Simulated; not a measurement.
# Scatterers in a linear Na chain, part 4 of 5

Which defect blocks the current most, and in which spin?

DFT LDA, plane waves, PAW; relaxation of a chain's period (the session's first sound run).

So far, conductance of the junction (G₀): step 5 (transmission between the leads, 14 atoms, spin none) 0.304.

## (7) Relaxation of the scattering region, 12 atoms, spin collinear

This step: DFT LDA, plane waves, PAW; relaxation of a junction in a chain, ends held.

System of this step: linear Na chain, two Na replaced by Mn, 2 periods apart. The cell holds 12 atoms: 10 Na and 2 Mn. Its edges and angles: a = 7.500 Å, b = 7.500 Å, c = 38.145 Å, α = 90.0°, β = 90.0°, γ = 90.0°. Regions: held atoms, 8 atoms (8 Na); free atoms, 4 atoms (2 Na and 2 Mn). Vacuum lies along a and b. The structure's axis is c.

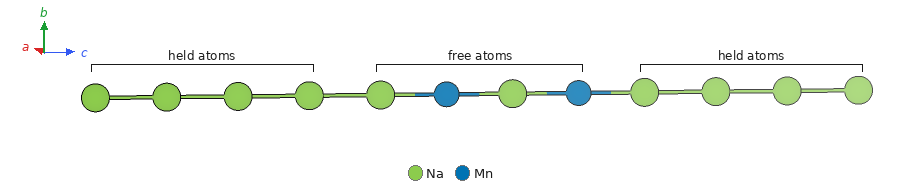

The cell of this step (sodium green, manganese blue).

4 atoms at the defect are free to relax, while 8 stay where the perfect chain has them, so that the ends still repeat as a lead.

Contents of input.yaml:

```yaml
crystal:
  lattice:
    - [7.5, 0.0, 0.0]
    - [0.0, 7.5, 0.0]
    - [0.0, 0.0, 38.1448367835]
  atoms:
    - { symbol: Na, position: [0.5, 0.5, 0.0] }
    - { symbol: Na, position: [0.5, 0.5, 0.085456819] }
    - { symbol: Na, position: [0.5, 0.5, 0.170913637] }
    - { symbol: Na, position: [0.5, 0.5, 0.256370456] }
    - { symbol: Na, position: [0.5, 0.5, 0.341827275] }
    - { symbol: Mn, position: [0.5, 0.5, 0.420913637], spin: 4.0 }
    - { symbol: Na, position: [0.5, 0.5, 0.5] }
    - { symbol: Mn, position: [0.5, 0.5, 0.579086363], spin: 4.0 }
    - { symbol: Na, position: [0.5, 0.5, 0.658172725] }
    - { symbol: Na, position: [0.5, 0.5, 0.743629544] }
    - { symbol: Na, position: [0.5, 0.5, 0.829086363] }
    - { symbol: Na, position: [0.5, 0.5, 0.914543181] }
magnetization:
  spin_polarized: true
kpoints:
  mp_grid: { grid: [1, 1, 2] }
scf:
  occupations: { method: fermi_dirac, width: 0.05 }
hamiltonian:
  xc: lda
relax:
  constraints: [{ sites: [0, 1, 2, 3, 8, 9, 10, 11] }]
  f_tol: 0.03
  max_steps: 40
```

Run with:

```console
> dft run input.yaml --threads 4 --pin off --max-ram 8192MiB --backend cpu --events-out ev --progress --plain --runs-dir out
```

Numbers of over 12 decimals in the logs are rounded to 6 here.

Output:

```text
Warning: crystal.symmetry: narrowed to the stabiliser of the relax constraints — unitary ops 16 → 8; lowered at sites 4, 8 (the operations that carried what is held of a site onto what its image site leaves free; the constrained walk keeps no symmetry that its constraints do not admit)
[...]
Crystal: 12 atoms, lattice volume = 2145.647 Å³
Basis set: ecut = 420 eV, 41967 PW (Γ)
Bands: 77, of which v1, the nominal top of the filled ones, is band 60 counted from 1 (59 counted from 0)
Symmetry: 8 space group operations
k-points: 2
[...]
Starting moments: Σ|m| = 8 μB on 2 of 12 sites
[...]
SCF iter   1: F=—  HF=-22332.925118 eV  |F-HF|=—  |Δ(HF+E_count)|=         —  Δρ=1.29e-2 (↑1.29e-2 ↓5.87e-3)  dr2=1.40e1  dr2_m=3.65e-1  M=8.743 μB ∫|m|=8.819 μB  β_m=0.30  ethr=3.10e-3  ⟨swp⟩=12.5  Hψ=1345  notcnv=0  defer=1
[...]
spin=Collinear: LDOS preconditioning applied to the charge; magnetization (m = ρ↑ − ρ↓) channel mixes plain (no charge-response kernel on spin).
SCF iter   2: F=—  HF=-22333.093581 eV  |F-HF|=—  |Δ(HF+E_count)|=   1.68e-1  Δρ=8.60e-3 (↑8.60e-3 ↓2.44e-3)  dr2=5.74e0  dr2_m=3.16e-1  M=8.994 μB ∫|m|=9.172 μB  β_m=0.56  ethr=3.10e-3  ⟨swp⟩=3.0  Hψ=466  notcnv=0  defer=8
[...]
SCF iter  19: F=-22334.099351 eV  HF=-22334.099365 eV  |F-HF|=1.42e-5  |Δ(HF+E_count)|=   3.30e-7  Δρ=1.71e-5 (↑1.01e-6 ↓1.71e-5)  dr2=1.51e-5  dr2_m=1.40e-6  M=9.444 μB ∫|m|=9.693 μB  ethr=7.47e-9  ⟨swp⟩=3.0  Hψ=813  notcnv=0
SCF 1 converged in 19 iterations: F = -22334.099351 eV  dr2 = 1.51e-5
[...]
relax step   1: F+E_penalty+E_count = -22334.09935092 eV  Δ(F+E_penalty+E_count) = +0.000e0 eV  max|allowed force component| = 5.773e-2 eV/Å  Δτ_max = 0.0000 Å  (19 SCF iters, dr2 threshold 2.25e-5 eV, accepted)
[...]
Starting moments: Σ|m| = 8 μB on 2 of 12 sites; this step starts from the density that it was given
[...]
SCF iter   7: F=-22334.099880 eV  HF=-22334.099880 eV  |F-HF|=1.73e-8  |Δ(HF+E_count)|=   1.16e-9  Δρ=5.69e-7 (↑1.38e-7 ↓5.69e-7)  dr2=1.86e-8  dr2_m=1.38e-9  M=9.445 μB ∫|m|=9.693 μB  ethr=2.86e-12  ⟨swp⟩=1.0  Hψ=894  notcnv=0
SCF 2 converged in 7 iterations: F = -22334.099880 eV  dr2 = 1.86e-8
relax step   2: F+E_penalty+E_count = -22334.09987978 eV  Δ(F+E_penalty+E_count) = -5.289e-4 eV  max|allowed force component| = 4.643e-2 eV/Å  Δτ_max = 0.0102 Å  (7 SCF iters, accepted)
SCF iter   1: F=—  HF=-22334.099535 eV  |F-HF|=—  |Δ(HF+E_count)|=         —  Δρ=4.73e-4 (↑4.06e-4 ↓4.73e-4)  dr2=1.57e-3  dr2_m=3.42e-3  M=9.447 μB ∫|m|=9.691 μB  β_m=0.65  ethr=1.28e-5  ⟨swp⟩=3.8  Hψ=741  notcnv=0  defer=16
[...]
SCF iter   9: F=-22334.100876 eV  HF=-22334.100876 eV  |F-HF|=2.04e-8  |Δ(HF+E_count)|=  4.95e-10  Δρ=6.59e-7 (↑7.15e-8 ↓6.59e-7)  dr2=2.19e-8  dr2_m=1.96e-9  M=9.451 μB ∫|m|=9.696 μB  ethr=2.48e-12  ⟨swp⟩=1.0  Hψ=893  notcnv=0
SCF 3 converged in 9 iterations: F = -22334.100876 eV  dr2 = 2.19e-8
relax step   3: F+E_penalty+E_count = -22334.10087608 eV  Δ(F+E_penalty+E_count) = -9.963e-4 eV  max|allowed force component| = 2.516e-3 eV/Å  Δτ_max = 0.0467 Å  (9 SCF iters, accepted)
an SCF from antiferromagnetic starting moments (0.00, 0.00, 0.00, 0.00, 0.00, -4.37, 0.00, 4.37, 0.00, 0.00, 0.00, 0.00 Bohr magnetons, atom by atom) was not made, so that it is not known whether that order lies lower: the deck asks for what bars it, or types moments that do (magnetization.spin_polarized, in the input reference, names some of the keys), or the run goes by scf.lower_state_search: light, the default, which as a rule tries one only behind a close that has lost an order of both signs, or on which an open d or half-filled 4f shell of a PAW file has lost a moment that was set nearer to Hund's than to what is left; [rest of the remark cut]
SCF converged after 9 iterations
Magnetization: 9.4509 μB (64.7254 up, 55.2746 down)
Absolute magnetization: 9.6968 μB (∫|ρ↑−ρ↓|, with the PAW one-centre terms)
[...]
Per-site moments (μB) at R_I (Å): [(-0.000283167, 1.344641), (-0.00455476, 1.344641), (0.000136989, 1.344641), (-0.00525338, 1.321183), (0.00451531, 1.253759), (4.438680, 1.246358), (0.010703, 1.246358), (4.440443, 1.247251), (0.00488167, 1.253705), (-0.00575012, 1.344641), (0.000243843, 1.344641), (-0.00462718, 1.344641)]
Free energy (F): -22334.100876 eV
[...]
Internal energy: -22333.941942 eV  (E = F + TS)
E sigma→0 (E₀):  -22334.021409 eV
Entropy (-TS):   -0.158934 eV (-13.245 meV/atom)
Fermi energy:    -2.138465 eV
[...]
--- Forces (eV/Å), atoms counted from 1 ---
  atom   1  Na     0.00000000     0.00000000    -0.00107667
  atom   2  Na    -0.00000000     0.00000000     0.00763520
  atom   3  Na    -0.00000000     0.00000000    -0.01487107
  atom   4  Na    -0.00000000     0.00000000    -0.01977116
  atom   5  Na    -0.00000000     0.00000000     0.00020966
  atom   6  Mn    -0.00000000     0.00000000     0.00004902
  atom   7  Na    -0.00000000     0.00000000     0.00251621
  atom   8  Mn    -0.00000000     0.00000000    -0.00086579
  atom   9  Na     0.00000000     0.00000000     0.03233117
  atom  10  Na     0.00000000     0.00000000    -0.01260700
  atom  11  Na     0.00000000     0.00000000     0.01163929
  atom  12  Na     0.00000000     0.00000000    -0.00519169
  max |Σ_I F_I| component: 2.83e-6 eV/Å
--- Relaxed structure (3 steps of the walk, 3 accepted, 0 SCFs on fresh bases) ---
  F+E_penalty+E_count = -22334.10087608 eV   max|allowed force component| = 2.516e-3 eV/Å
  atoms:
    - { symbol: Na, position: [0.5, 0.5, 0.0] }
    - { symbol: Na, position: [0.5, 0.5, 0.085457] }
    - { symbol: Na, position: [0.5, 0.5, 0.170914] }
    - { symbol: Na, position: [0.5, 0.5, 0.256370] }
    - { symbol: Na, position: [0.5, 0.5, 0.340336] }
    - { symbol: Mn, position: [0.5, 0.5, 0.420017] }
    - { symbol: Na, position: [0.5, 0.5, 0.499228] }
    - { symbol: Mn, position: [0.5, 0.5, 0.578495] }
    - { symbol: Na, position: [0.5, 0.5, 0.658173] }
    - { symbol: Na, position: [0.5, 0.5, 0.743630] }
    - { symbol: Na, position: [0.5, 0.5, 0.829086] }
    - { symbol: Na, position: [0.5, 0.5, 0.914543] }
```

Run time: 57 s. Hardware: 4 threads of Intel Xeon Platinum 8259CL at 2.50GHz (Skylake/Cascade Lake), shared host; peak memory 2.9 GiB.

Step by step:

| step | energy less that of the first step (eV) | largest force component (eV/Å) |
| --- | --- | --- |
| 1 | 0.0000 | 0.0577 |
| 2 | -0.0005 | 0.0464 |
| 3 | -0.0015 | 0.0025 |

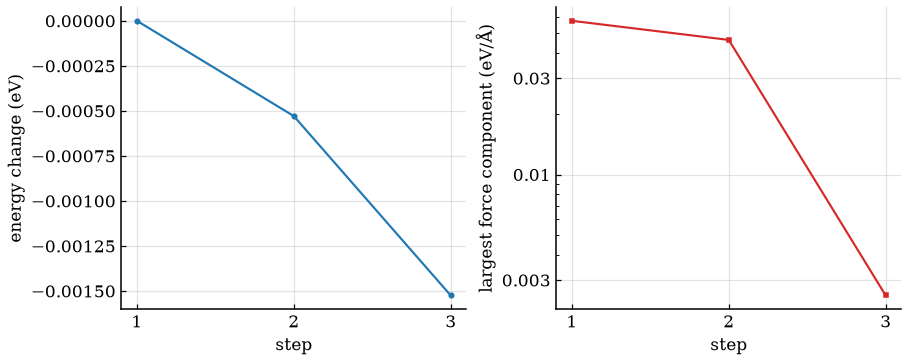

Energy and largest force along the relaxation.

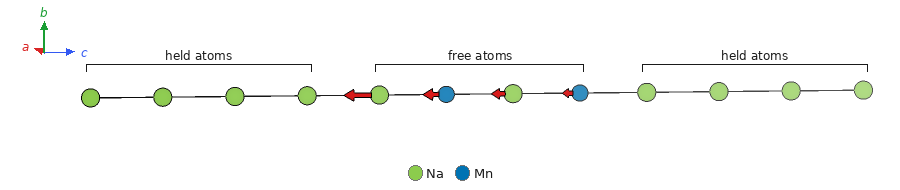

Displacements in the relaxation, exaggerated; the longest in the cell stands for 0.06 Å.

The atoms that moved most (Å):

| atom | dx | dy | dz | length |
| --- | --- | --- | --- | --- |
| Na5 | 0.000 | 0.000 | -0.057 | 0.057 |
| Mn6 | 0.000 | 0.000 | -0.034 | 0.034 |
| Na7 | 0.000 | 0.000 | -0.029 | 0.029 |
| Mn8 | 0.000 | 0.000 | -0.023 | 0.023 |

This step gave:

| Property | Result |
| --- | --- |
| energy at zero smearing | -22334.0214 eV |
| total moment | 9.451 μB |
| absolute moment | 9.697 μB |

Site moment by atom:

| atom | site moment (μB) |
| --- | --- |
| Na1 | 0.00 |
| Na2 | 0.00 |
| Na3 | 0.00 |
| Na4 | -0.01 |
| Na5 | 0.00 |
| Mn6 | 4.44 |
| Na7 | 0.01 |
| Mn8 | 4.44 |
| Na9 | 0.00 |
| Na10 | -0.01 |
| Na11 | 0.00 |
| Na12 | 0.00 |

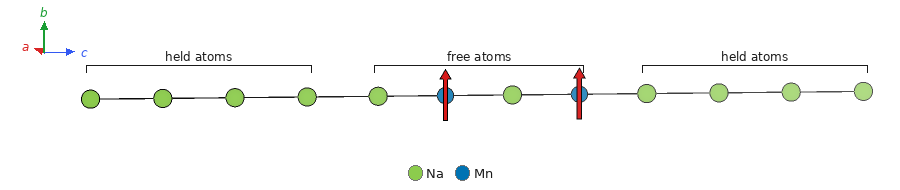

Site moment as arrows, the longest 4.44 μB. Up and down stand for the sign. Arrows give size and sign along the axis of quantisation, drawn up and down the page.

The largest force component on a free atom ends at 0.003 eV/Å, under the limit of 0.03. The first Mn ends nearest to Na at 3.02 Å and Na at 3.04 Å; its sphere holds +4.44 μB.

## (8) Transmission, 12 atoms, spin collinear

This step: DFT LDA, plane waves, PAW; transmission of a junction in a chain.

The transmission is computed for this geometry, now with spin, unlike the transmission run before, since moments are present or seeded here.

Contents of input.yaml:

```yaml
crystal:
  lattice:
    - [7.5, 0.0, 0.0]
    - [0.0, 7.5, 0.0]
    - [0.0, 0.0, 38.1448367835]
  atoms:
    - { symbol: Na, position: [0.5, 0.5, 0.0] }
    - { symbol: Na, position: [0.5, 0.5, 0.085456819] }
    - { symbol: Na, position: [0.5, 0.5, 0.170913637] }
    - { symbol: Na, position: [0.5, 0.5, 0.256370456] }
    - { symbol: Na, position: [0.5, 0.5, 0.3403363878] }
    - { symbol: Mn, position: [0.5, 0.5, 0.4200172965], spin: 4.44 }
    - { symbol: Na, position: [0.5, 0.5, 0.4992278897] }
    - { symbol: Mn, position: [0.5, 0.5, 0.5784952175], spin: 4.44 }
    - { symbol: Na, position: [0.5, 0.5, 0.658172725] }
    - { symbol: Na, position: [0.5, 0.5, 0.743629544] }
    - { symbol: Na, position: [0.5, 0.5, 0.829086363] }
    - { symbol: Na, position: [0.5, 0.5, 0.914543181] }
magnetization:
  spin_polarized: true
kpoints:
  mp_grid: { grid: [1, 1, 4] }
scf:
  occupations: { method: fermi_dirac, width: 0.05 }
hamiltonian:
  xc: lda
output:
  transmission:
    e_range: [-2, 2]
    de: 0.035
    kmesh: [1, 1]
    reduced_basis: true
    leads: [[11, 0]]
  dos: { projected: true, e_range: [-4, 3] }
  write_potential: true
  write_density: true
  volumetric_format: npy
```

Output:

```text
[...]
Crystal: 12 atoms, lattice volume = 2145.647 Å³
Basis set: ecut = 420 eV, 41967 PW (Γ)
Bands: 78, of which v1, the nominal top of the filled ones, is band 60 counted from 1 (59 counted from 0)
Symmetry: 8 space group operations
[...]
k-points: 3 of 4 (time reversal used)
[...]
Starting moments: Σ|m| = 8.88 μB on 2 of 12 sites
[...]
SCF iter   1: F=—  HF=-22333.450414 eV  |F-HF|=—  |Δ(HF+E_count)|=         —  Δρ=8.68e-3 (↑8.68e-3 ↓8.12e-3)  dr2=1.12e1  dr2_m=4.99e-2  M=8.934 μB ∫|m|=9.144 μB  β_m=0.30  ethr=3.10e-3  ⟨swp⟩=12.0  Hψ=2097  notcnv=0  defer=2
[...]
SCF iter  23: F=-22334.100276 eV  HF=-22334.100276 eV  |F-HF|=6.00e-8  |Δ(HF+E_count)|=   1.95e-9  Δρ=1.18e-6 (↑1.23e-7 ↓1.18e-6)  dr2=6.44e-8  dr2_m=6.65e-9  M=9.578 μB ∫|m|=9.744 μB  ethr=9.96e-12  ⟨swp⟩=23.0  Hψ=2038  notcnv=0
SCF 1 converged in 23 iterations: F = -22334.100276 eV  dr2 = 6.44e-8
[...]
transmission: 96 of 576 steps passed
transmission: 144 of 576 steps passed
[...]
transmission: 576 of 576 steps passed
SCF converged after 23 iterations
Magnetization: 9.5784 μB (64.7892 up, 55.2108 down)
Absolute magnetization: 9.7443 μB (∫|ρ↑−ρ↓|, with the PAW one-centre terms)
[...]
Per-site moments (μB) at R_I (Å): [(0.00376594, 1.344641), (-0.0025748, 1.344641), (0.00422556, 1.344641), (-0.00346392, 1.321183), (0.00783523, 1.253759), (4.443663, 1.246358), (0.014926, 1.246358), (4.445539, 1.247251), (0.00830193, 1.253705), (-0.0038172, 1.344641), (0.0043045, 1.344641), (-0.00264023, 1.344641)]
Free energy (F): -22334.100276 eV
[...]
Internal energy: -22333.939738 eV  (E = F + TS)
E sigma→0 (E₀):  -22334.020007 eV
Entropy (-TS):   -0.160538 eV (-13.378 meV/atom)
Fermi energy:    -2.148339 eV
[...]
--- Band table (eV; the first three rows and the last of 6) ---
  k-point 0 ↑: bands = [... 56 lower, -5.5118, -5.4623, -4.7516, -4.5867, -3.0196, -2.8899, -2.7604, -2.4098, ... 14 higher]
  k-point 1 ↑: bands = [... 56 lower, -5.5118, -5.4623, -4.7516, -4.5867, -3.0165, -2.9053, -2.7282, -2.5034, ... 14 higher]
  k-point 2 ↑: bands = [... 56 lower, -5.5118, -5.4623, -4.7516, -4.5867, -3.0129, -2.9184, -2.6867, -2.5675, ... 14 higher]
  k-point 2 ↓: bands = [... 56 lower, -1.9903, -1.9850, -1.9805, -1.9758, -1.9758, -1.9610, -1.9581, -1.9447, ... 14 higher]
--- Transmission ---
  basis      : 497 plane waves across, 48 finite elements along
  points     : 1, standing for a mesh of 1 x 1
[...]
filled         : 10.2 meV over the level at which it is neutral
    channels       : 1.000000e0 up, 1.000000e0 down
[...]
junction   : crystal 0 to crystal 0, 1.63 to 36.51 Å
    transmission   : 9.857225e-1 up, 5.359597e-1 down
    error estimate : 2.371043e-4 up, 5.128807e-5 down from the reduction of the transverse basis, at the most 1.113080e-3 at 0.030000 eV
    conductance    : 1.0273e14 S/m² at 300 K (1.0290e14 on every other energy)
[...]
resistance     : 2.1470e-4 Ω µm² beyond half of each lead's own
```

Wall time 1.9 min (4 threads); peak memory 3.2 GiB.

Numbers from this step:

```
energy at zero smearing                                       : -22334.0200 eV
total moment                                                  : 9.578 μB
absolute moment                                               : 9.744 μB
transmission at the energy nearest the Fermi level, spin up   : 0.9857
transmission at the energy nearest the Fermi level, spin down : 0.5360
channels at the energy nearest the Fermi level, spin up       : 1
channels at the energy nearest the Fermi level, spin down     : 1
step of the lead's Hamiltonian                                : 29.9 meV
conductance of the junction                                   : 0.7458 G₀
```

Table of transmission by energy, zero at the Fermi level:

| energy (eV) | spin up | spin down |
| --- | --- | --- |
| -2.000 | 0 | 0 |
| -1.790 | 0 | 0 |
| -1.615 | 0 | 0 |
| -1.405 | 0 | 0 |
| -1.195 | 0 | 0 |
| -0.985 | 0 | 0 |
| -0.810 | 0.0544 | 0.0397 |
| -0.600 | 0.237 | 0.134 |
| -0.390 | 0.641 | 0.269 |
| -0.215 | 0.909 | 0.413 |
| -0.005 | 0.986 | 0.536 |
| 0.030 | 0.990 | 0.725 |
| 0.205 | 0.999 | 0.911 |
| 0.415 | 0.999 | 0.982 |
| 0.590 | 1.000 | 1.000 |
| 0.800 | 0.993 | 0.997 |
| 1.010 | 0.953 | 0.995 |
| 1.185 | 0.886 | 0.998 |
| 1.325 | 0.814 | 1.000 |
| 1.395 | 0.775 | 1.000 |
| 1.605 | 0.650 | 0.989 |
| 1.815 | 0.520 | 0.953 |

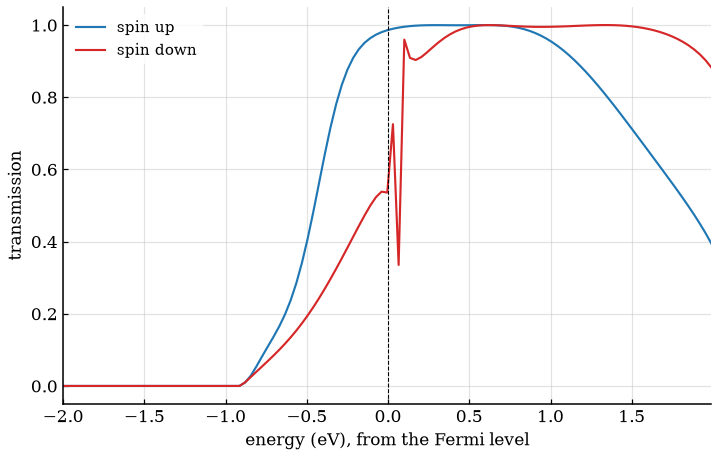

Transmission, plotted against energy.

Open channels of the lead against energy, zero at the Fermi level:

| energy (eV) | spin up | spin down |
| --- | --- | --- |
| -0.985 | 0 | 0 |
| -0.810 | 1 | 1 |
| -0.600 | 1 | 1 |
| -0.390 | 1 | 1 |
| -0.215 | 1 | 1 |
| -0.005 | 1 | 1 |
| 0.205 | 1 | 1 |
| 0.415 | 1 | 1 |
| 0.590 | 1 | 1 |
| 0.800 | 1 | 1 |
| 1.010 | 1 | 1 |
| 1.185 | 1 | 1 |
| 1.395 | 1 | 1 |
| 1.605 | 1 | 1 |
| 1.815 | 1 | 1 |

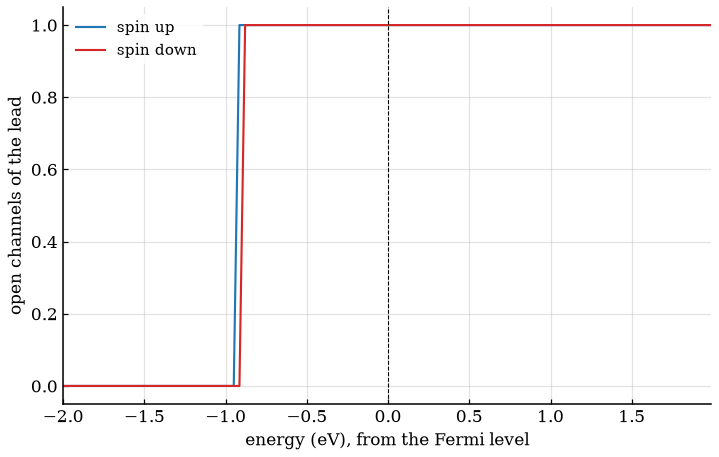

Open channels of the lead against energy.

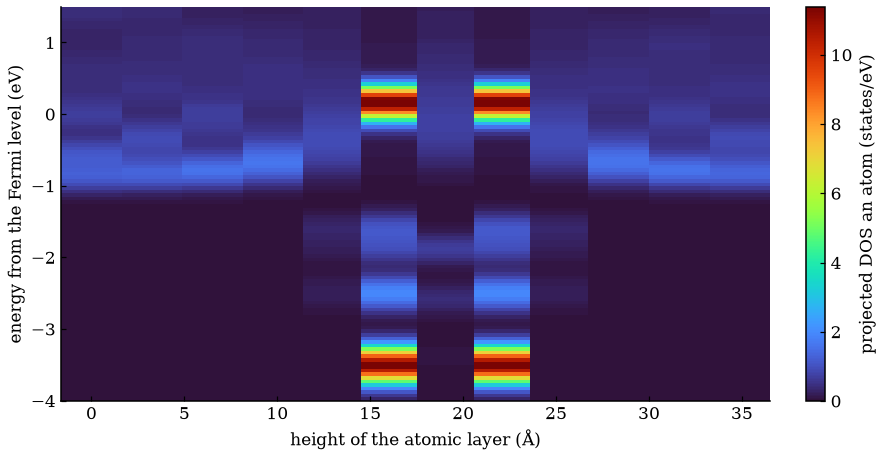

Projected DOS an atom over height of the atomic layer and energy from the Fermi level. Layers: Na Na Na Na Na Mn Na Mn Na Na Na Na (hydrogen named only where alone); broadened by a Gaussian of 0.15 eV, since few k-points sample the long cell.

Site moment by atom:

| atom | site moment (μB) |
| --- | --- |
| Na1 | 0.00 |
| Na2 | 0.00 |
| Na3 | 0.00 |
| Na4 | 0.00 |
| Na5 | 0.01 |
| Mn6 | 4.44 |
| Na7 | 0.01 |
| Mn8 | 4.45 |
| Na9 | 0.01 |
| Na10 | 0.00 |
| Na11 | 0.00 |
| Na12 | 0.00 |

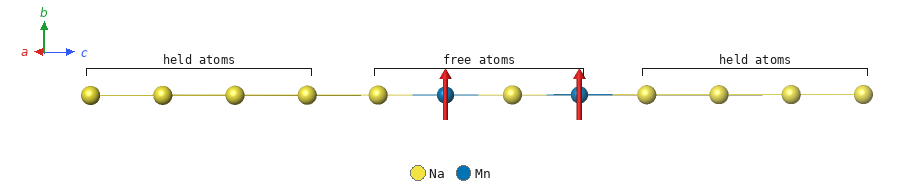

Site moment as arrows, the longest 4.45 μB. Up and down stand for the sign. Arrows give size and sign along the axis of quantisation, drawn up and down the page.

The conductance is 0.746 G₀, with 1 spin-up and 1 spin-down channels open in the lead. The lead's Hamiltonian steps by 29.9 meV, which the program calls too much for a lead. The largest term of the program's error estimate is 13 %.

(Part 4 of 5 ends here.)

[Logs are printed without paths, hosts, clocks, repeated set-up lines and the standing remarks that a program may print on its own settings, such as how far it seeks lower states.]

[Hosts, paths, dates, database ids (printed as entryN), source tags and the programs' standing remarks are cut or masked in the printed files.]
